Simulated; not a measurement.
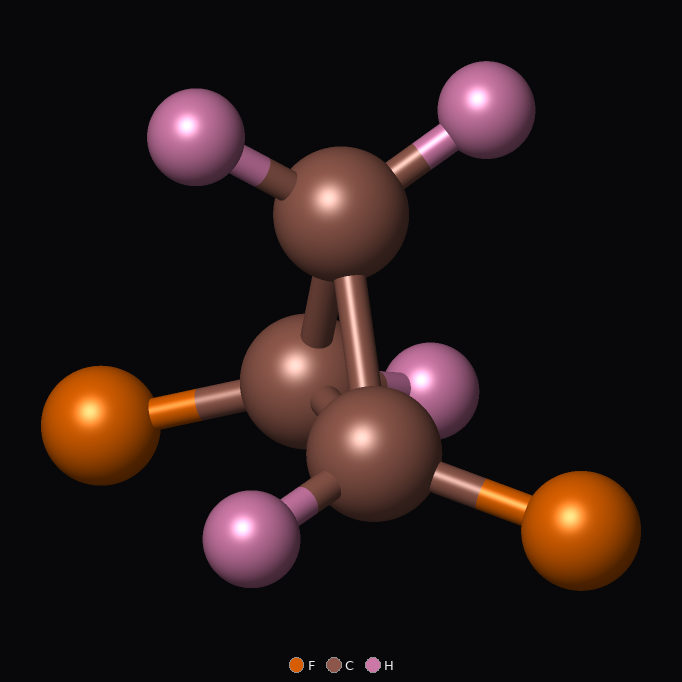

The picture comes from a calculation with the program.

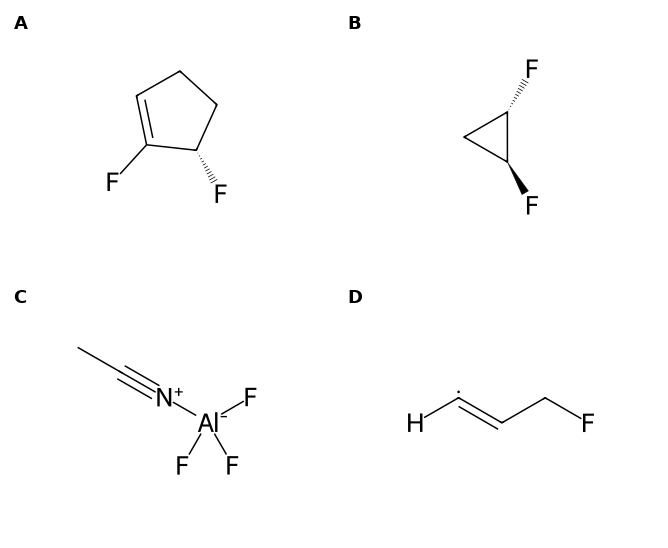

Which structural formula matches the 3D model?

Answer. B, `F[C@H]1C[C@@H]1F`.

Run times: 4 timed runs behind this (inputs of 8 to 13 atoms) needed 11 to 56 s of wall time each, on 2 to 4 threads of AMD EPYC 7R13 or Arm Neoverse V2. The hosts were shared, so the times are rough. The program was a development build.
